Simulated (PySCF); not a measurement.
C₆H₁₃N: NMR shielding calculation

System: C₆H₁₃N, SMILES CC1(C)CCNC1.
Method: GIAO revPBE/pcSseg-1 NMR shielding, non-relativistic, gas phase (PySCF 2.14.0).

The geometry comes from this level: GFN2-xTB, coordinate held. Figures and captions count atoms from 1; the log counts them from 0 in places.

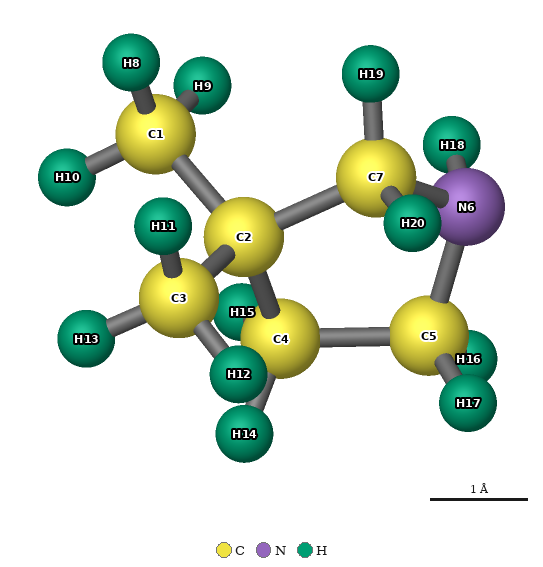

*The input geometry (ball-and-stick view, seen at a tilt; atoms are numbered from 1 in the order of the input).*

Bond lengths as drawn: C–C 1.53 to 1.56 Å, C–H 1.09 Å, C–N 1.45 Å and H–N 1.02 Å.

Input file
```
{"job": {"kind": "nmr", "xc": "revPBE", "basis": "pcSseg-1", "every": 1, "pop": false}, "charge": 0, "multiplicity": 1}
C     -1.243440     1.215056    -0.520626
C     -0.480479    -0.009736    -0.015151
C     -1.463579    -1.141172     0.274756
C      0.607519    -0.439617    -1.026984
C      1.919429    -0.396209    -0.220953
N      1.716251     0.585759     0.831844
C      0.345068     0.351909     1.252645
H     -1.999282     1.517448     0.201669
H     -0.567093     2.053284    -0.678650
H     -1.739631     0.992986    -1.463665
H     -2.154858    -0.849095     1.063037
H     -0.935317    -2.036537     0.595299
H     -2.041069    -1.380923    -0.615957
H      0.417521    -1.430849    -1.433998
H      0.654677     0.265063    -1.858524
H      2.790095    -0.147675    -0.826991
H      2.094904    -1.361785     0.262793
H      1.792353     1.519036     0.435107
H     -0.052687     1.217684     1.780568
H      0.356528    -0.498278     1.941414
```

The first line tells a small driver script what to run in PySCF; the rest is the geometry in Å.

Command:
```bash
OMP_NUM_THREADS=1 python <driver script> task.json out
```

The program's output
```
coarse grid: 15640 points
cycle   1  E = -290.9187172655  dE =  4.938e-01  |g| = 6.300e-01  |ddm| = 3.866e+00
cycle   2  E = -290.7694578749  dE =  1.493e-01  |g| = 9.845e-01  |ddm| = 1.801e+00
cycle   3  E = -291.0282101663  dE = -2.588e-01  |g| = 9.753e-02  |ddm| = 1.197e+00
cycle   4  E = -291.0299752818  dE = -1.765e-03  |g| = 3.621e-02  |ddm| = 1.250e-01
cycle   5  E = -291.0302626210  dE = -2.873e-04  |g| = 6.696e-03  |ddm| = 3.638e-02
cycle   6  E = -291.0302720421  dE = -9.421e-06  |g| = 1.791e-03  |ddm| = 8.042e-03
final grid: 148080 points
cycle   7  E = -291.0769320818  dE = -8.390e-05  |g| = 1.606e-02  |ddm| = 6.251e-02
cycle   8  E = -291.0768209399  dE =  1.111e-04  |g| = 2.618e-02  |ddm| = 4.078e-02
cycle   9  E = -291.0769989995  dE = -1.781e-04  |g| = 1.906e-03  |ddm| = 2.698e-02
cycle  10  E = -291.0769997511  dE = -7.516e-07  |g| = 5.818e-04  |ddm| = 2.492e-03
cycle  11  E = -291.0769998237  dE = -7.262e-08  |g| = 1.077e-04  |ddm| = 5.553e-04
cycle  12  E = -291.0769998254  dE = -1.676e-09  |g| = 6.007e-05  |ddm| = 1.530e-04
cycle  13  E = -291.0769998262  dE = -7.768e-10  |g| = 6.993e-06  |ddm| = 6.627e-05
```

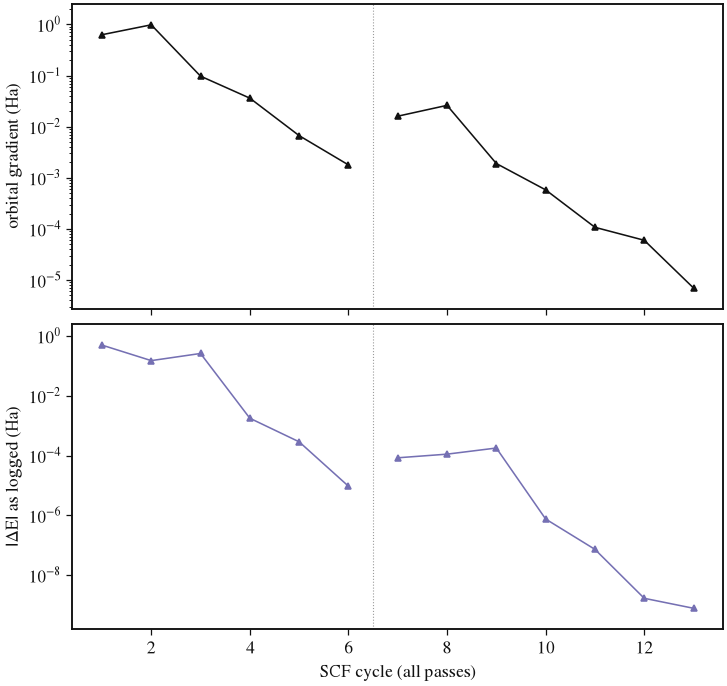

*Convergence of the self-consistent field: orbital gradient and size of the energy change against the SCF cycle. The dotted line marks the change from a coarse to the final integration grid.*

The first 6 cycles use a coarse grid, the final grid takes over at cycle 7, and the field converges after 13 cycles in all.

```
converged SCF energy = -291.0769998262

GIAO shielding tensors (ppm)
atom      isotropic    diamagn.    paramagn.     s11        s22        s33       span
  0 C      149.645     246.704     -97.059    127.695    142.089    179.150     51.455
  1 C      140.038     248.526    -108.487    109.083    154.751    156.280     47.196
  2 C      152.138     245.859     -93.721    137.198    140.355    178.860     41.662
  3 C      134.870     249.052    -114.182    107.257    133.324    164.028     56.770
  4 C      127.327     247.832    -120.504     84.282    132.667    165.034     80.752
  5 N      191.927     320.770    -128.843    145.133    208.853    221.796     76.663
  6 C      114.149     247.079    -132.930     77.223    119.075    146.148     68.925
  7 H       30.802      31.313      -0.511     27.093     28.009     37.305     10.212
  8 H       30.717      32.059      -1.342     26.936     29.166     36.048      9.112
  9 H       30.655      31.227      -0.572     26.851     28.485     36.628      9.777
 10 H       30.734      30.882      -0.148     26.905     28.315     36.982     10.077
 11 H       30.649      31.392      -0.743     26.659     28.885     36.403      9.744
 12 H       30.424      30.881      -0.457     26.691     27.903     36.678      9.987
 13 H       30.195      32.704      -2.509     26.358     29.244     34.983      8.625
 14 H       30.469      33.025      -2.556     25.906     30.019     35.481      9.575
 15 H       28.557      29.598      -1.041     23.949     26.720     35.002     11.053
 16 H       28.868      30.433      -1.565     23.534     27.664     35.407     11.873
 17 H       30.389      33.970      -3.580     23.978     28.358     38.832     14.854
 18 H       29.017      32.029      -3.013     25.311     28.547     33.192      7.881
 19 H       29.117      31.863      -2.746     23.514     29.679     34.159     10.645
```

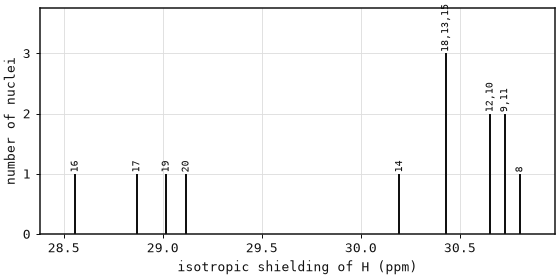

*Isotropic shieldings of the hydrogen nuclei in this fixed geometry, labelled by atom number; shielding grows to the right, so chemical shift grows to the left.*

The least shielded is H16 (28.6 ppm), the most shielded H8 (30.8 ppm).

Key numbers

- outcome: converged
- total energy: −291.077000 hartree
- HOMO: −4.95 eV
- LUMO: 0.50 eV
- dipole moment: 1.20 D
- isotropic shielding, C: 114.1 to 152.1 ppm
- isotropic shielding, N: 191.9 ppm
- isotropic shielding, H: 28.6 to 30.8 ppm
- hardware: 1 CPU thread, shared host
- wall time: 27 s
- peak memory: 0.71 GiB

Hardware: one thread of AMD EPYC 9R45. The machine was shared with other jobs.
